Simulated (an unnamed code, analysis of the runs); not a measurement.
# From contact to tunnelling in a linear Ru chain, part 4 of 4

Aim: how does the conductance of a linear Ru chain fall as one bond is opened?

unnamed code; DFT LDA, plane waves, PAW; relaxation of a chain's period (the session's first sound run).

So far, conductance of the junction (G₀): step 4 (transmission between the leads, stretch of the bond -0.2 Å) 5.79; step 7 (stretch of the bond 0.7 Å) 3.26; step 8 (stretch of the bond 1.2 Å) 1.53; step 9 (stretch of the bond 1.8 Å) 0.847; step 11 (stretch of the bond 2.5 Å) 0.385.

### 12. Transmission between the leads, stretch of the bond 3.3 Å

Level of this step: DFT LDA, plane waves, PAW; transmission of a junction in a chain (unnamed code).

The bond is now opened by 3.3 Å, the other bonds kept.

The cell differs from the one that the last finished run ended in (c 28.162 → 28.962 Å).

File input.yaml:

```yaml
crystal:
  lattice:
    - [7.5, 0.0, 0.0]
    - [0.0, 7.5, 0.0]
    - [0.0, 0.0, 28.9616740585]
  atoms:
    - { symbol: Ru, position: [0.5, 0.5, 0.0] }
    - { symbol: Ru, position: [0.5, 0.5, 0.073838026] }
    - { symbol: Ru, position: [0.5, 0.5, 0.147676052] }
    - { symbol: Ru, position: [0.5, 0.5, 0.221514078] }
    - { symbol: Ru, position: [0.5, 0.5, 0.295352103] }
    - { symbol: Ru, position: [0.5, 0.5, 0.369190129] }
    - { symbol: Ru, position: [0.5, 0.5, 0.556971845] }
    - { symbol: Ru, position: [0.5, 0.5, 0.630809871] }
    - { symbol: Ru, position: [0.5, 0.5, 0.704647897] }
    - { symbol: Ru, position: [0.5, 0.5, 0.778485922] }
    - { symbol: Ru, position: [0.5, 0.5, 0.852323948] }
    - { symbol: Ru, position: [0.5, 0.5, 0.926161974] }
kpoints:
  mp_grid: { grid: [1, 1, 5] }
scf:
  occupations: { method: fermi_dirac, width: 0.05 }
hamiltonian:
  xc: lda
output:
  transmission:
    e_range: [-2, 2]
    de: 0.035
    kmesh: [1, 1]
    reduced_basis: true
    leads: [[11, 0]]
  dos: { projected: true, e_range: [-4, 3] }
  write_potential: true
  write_density: true
  volumetric_format: npy
```

Started as:

```console
> dft run input.yaml --threads 4 --pin off --max-ram 8192MiB --backend cpu --events-out ev --progress --plain --runs-dir out
```

Numbers of over 12 decimals in the logs are rounded to 6 here.

The log of the run:

```text
[...]
Crystal: 12 atoms, lattice volume = 1629.094 Å³
Basis set: ecut = 420 eV, 31817 PW (Γ)
Bands: 116, of which v1, the nominal top of the filled ones, is band 96 counted from 1 (95 counted from 0)
Symmetry: 16 space group operations
[...]
k-points: 3 of 5
[...]
basis      : 497 plane waves across, 36 finite elements along
  points     : 1, standing for a mesh of 1 x 1
[...]
filled         : 6.9 meV over the level at which it is neutral
    channels       : 6.000000e0 a spin
[...]
junction   : crystal 0 to crystal 0, -0.37 to 26.45 Å
    transmission   : 1.016206e-1 a spin
[...]
conductance    : 1.4045e13 S/m² at 300 K (1.4052e13 on every other energy)
[...]
resistance     : 6.9988e-2 Ω µm² beyond half of each lead's own
[key lines of the parts left out:]
SCF converged after 13 iterations
Free energy (F): -69039.831739 eV
Fermi energy:    -2.259153 eV
```

The job ended after 23 s (4 threads of Intel Xeon 6975P-C (Granite Rapids), shared host; peak memory 2.8 GiB).

The conductance is 0.102 G₀, with 6 channels a spin open in the lead. The conductance is 0.26 times that of the last run that gave one. The lead's Hamiltonian steps by 42.7 meV, which the program calls too much for a lead. The largest term of the program's error estimate is 7 %.

### 13. Transmission between the leads, stretch of the bond 4.2 Å

The bond is now opened by 4.2 Å, the other bonds kept.

The cell differs from the one that the last finished run ended in (c 28.962 → 29.862 Å).

input.yaml, the sections that differ from step 12:

```yaml
crystal:
  lattice:
    - [7.5, 0.0, 0.0]
    - [0.0, 7.5, 0.0]
    - [0.0, 0.0, 29.8616740585]
  atoms:
    - { symbol: Ru, position: [0.5, 0.5, 0.0] }
    - { symbol: Ru, position: [0.5, 0.5, 0.071612624] }
    - { symbol: Ru, position: [0.5, 0.5, 0.143225248] }
    - { symbol: Ru, position: [0.5, 0.5, 0.214837872] }
    - { symbol: Ru, position: [0.5, 0.5, 0.286450496] }
    - { symbol: Ru, position: [0.5, 0.5, 0.35806312] }
    - { symbol: Ru, position: [0.5, 0.5, 0.570324256] }
    - { symbol: Ru, position: [0.5, 0.5, 0.64193688] }
    - { symbol: Ru, position: [0.5, 0.5, 0.713549504] }
    - { symbol: Ru, position: [0.5, 0.5, 0.785162128] }
    - { symbol: Ru, position: [0.5, 0.5, 0.856774752] }
    - { symbol: Ru, position: [0.5, 0.5, 0.928387376] }
# kpoints, scf, hamiltonian, output: as in step 12
```

The log of the run:

```text
[...]
Crystal: 12 atoms, lattice volume = 1679.719 Å³
Basis set: ecut = 420 eV, 32867 PW (Γ)
Bands: 116, of which v1, the nominal top of the filled ones, is band 96 counted from 1 (95 counted from 0)
Symmetry: 16 space group operations
[...]
k-points: 3 of 5
[...]
basis      : 497 plane waves across, 38 finite elements along
  points     : 1, standing for a mesh of 1 x 1
[...]
filled         : 6.8 meV over the level at which it is neutral
    channels       : 6.000000e0 a spin
[...]
junction   : crystal 0 to crystal 0, -0.37 to 27.35 Å
    transmission   : 1.652560e-2 a spin
[...]
conductance    : 2.2884e12 S/m² at 300 K (2.2899e12 on every other energy)
[...]
resistance     : 4.3577e-1 Ω µm² beyond half of each lead's own
[key lines of the parts left out:]
SCF converged after 12 iterations
Free energy (F): -69039.813837 eV
Fermi energy:    -2.305876 eV
```

It took 24 s on 4 threads; peak memory 2.8 GiB; 87 s of CPU time.

The conductance is 0.0166 G₀, with 6 channels a spin open in the lead. The conductance is 0.16 times that of the last run that gave one. The lead's Hamiltonian steps by 43.4 meV, which the program calls too much for a lead. The largest term of the program's error estimate is 10 %.

### 14. Comparing the runs

Times are for 4 threads of Intel Xeon 6975P-C (Granite Rapids), shared host. Results by setting:

| no. | stretch of the bond (Å) | conductance at 300 K (G₀) | time | memory (GiB) |
| --- | --- | --- | --- | --- |
| 1 | -0.2 | 5.790 | 19 s | 2.5 |
| 2 | 0.3 | 5.376 | 20 s | 2.5 |
| 3 | 0.7 | 3.263 | 21 s | 2.6 |
| 4 | 1.2 | 1.533 | 22 s | 2.6 |
| 5 | 1.8 | 0.8474 | 22 s | 2.7 |
| 6 | 2.5 | 0.3855 | 23 s | 2.7 |
| 7 | 3.3 | 0.1020 | 23 s | 2.8 |
| 8 | 4.2 | 0.01661 | 24 s | 2.8 |

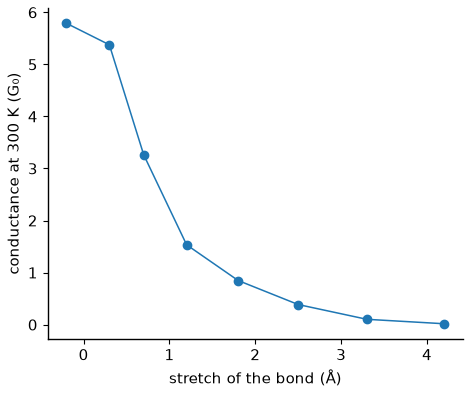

The series as plots.

The runs together. The transmission by energy, zero at the Fermi level:

| energy (eV) | -0.2 | 0.3 | 1.2 | 1.8 | 3.3 | 4.2 |
| --- | --- | --- | --- | --- | --- | --- |
| -2.000 | 2.63 | 2.22 | 0.226 | 0.0415 | 6.6e-4 | 5.2e-5 |
| -1.510 | 3.55 | 2.73 | 0.397 | 0.0708 | 0.00448 | 5.6e-4 |
| -0.985 | 5.31 | 3.91 | 0.944 | 0.373 | 0.0175 | 0.00215 |
| -0.495 | 5.72 | 4.85 | 1.22 | 0.636 | 0.0483 | 0.00682 |
| -0.005 | 5.79 | 5.38 | 1.54 | 0.847 | 0.102 | 0.0165 |
| 0.485 | 3.80 | 3.54 | 1.35 | 0.900 | 0.146 | 0.0273 |
| 1.010 | 3.76 | 3.49 | 1.36 | 0.976 | 0.221 | 0.0495 |
| 1.500 | 3.68 | 3.40 | 1.41 | 1.05 | 0.311 | 0.0841 |

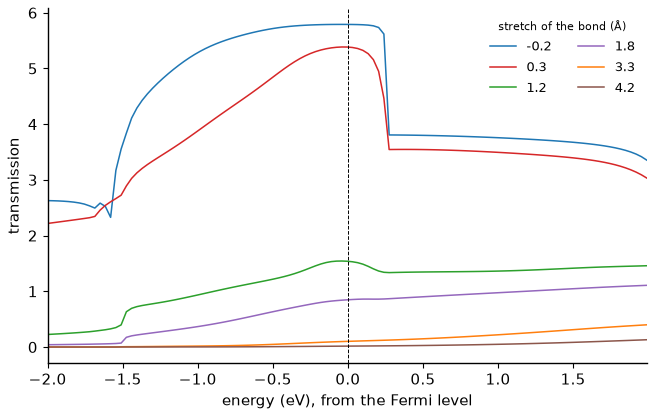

Transmission against energy.

### 15. Fit

This step: exponential fit of the tunnelling conductance (analysis of the runs above).

A straight line through the logarithm tests for exponential decay.

Table of conductance of the junction by stretch of one bond:

| stretch of one bond (Å) | conductance of the junction (G₀) |
| --- | --- |
| 1.800 | 0.847 |
| 2.500 | 0.385 |
| 3.300 | 0.102 |
| 4.200 | 0.0166 |

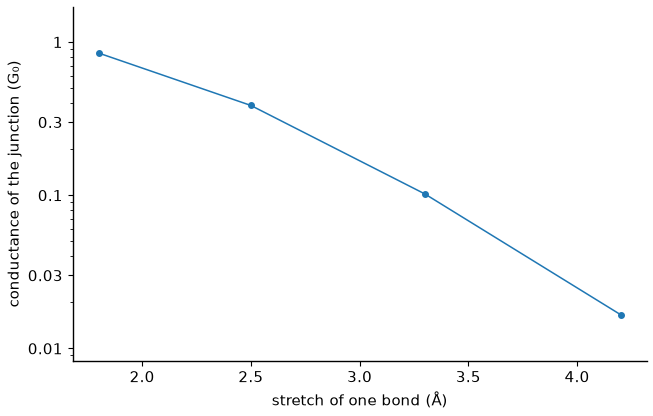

Conductance of the junction, plotted against stretch of one bond.

Least-squares line through the logarithm of the conductance of the junction (ln values against stretch of one bond). The fit:

| slope | intercept | r.m.s. residual | points |
| --- | --- | --- | --- |
| -1.652 | 2.997 | 0.1745 | 4 |

By hand, from the two widest gaps: β = ln(0.102 / 0.0166) / 0.9 Å = 2.02 per Å. With G ∝ exp(−2κd), κ = 1.008 Å⁻¹, and a flat barrier of ħ²κ²/2m = 3.81 eV·Å² × κ² = 3.87 eV would give it.

### 16. Results

| Quantity | Value |
| --- | --- |
| conductance, bond stretched by -0.2 Å | 5.79 G₀ |
| conductance, bond stretched by 0.3 Å | 5.38 G₀ |
| conductance, bond stretched by 0.7 Å | 3.26 G₀ |
| conductance, bond stretched by 1.2 Å | 1.53 G₀ |
| conductance, bond stretched by 1.8 Å | 0.847 G₀ |
| conductance, bond stretched by 2.5 Å | 0.385 G₀ |
| conductance, bond stretched by 3.3 Å | 0.102 G₀ |
| conductance, bond stretched by 4.2 Å | 0.0166 G₀ |
| mean slope of −ln G over the 4 widest gaps | 1.65 per Å, one decade in 1.39 Å |

The conductance falls from 5.79 G₀ to 0.0166 G₀ as the bond goes from -0.2 to 4.2 Å of stretch. The fit over the 4 widest gaps begins near contact or bends, so its slope of 1.65 per Å is a mean and no vacuum decay constant. The other bonds were kept at the relaxed length, so the jump to contact of a real chain is absent. Transport is coherent and elastic here: the atoms are frozen, so scattering by vibrations plays no part. In 4 runs the program finds the step of the lead's Hamiltonian too large, so longer leads may change the transmission. A junction with open d shells ran without spin, and none was tried there; atoms at the junction may want a moment. The lead's cell of one atom keeps the chain straight and evenly spaced; a zigzag or dimerised form may lie lower.

[Logs are printed without paths, hosts, clocks, repeated set-up lines and the standing remarks that a program may print on its own settings, such as how far it seeks lower states.]

[Hosts, paths, dates, database ids (printed as entryN), source tags and the programs' standing remarks are cut or masked in the printed files.]
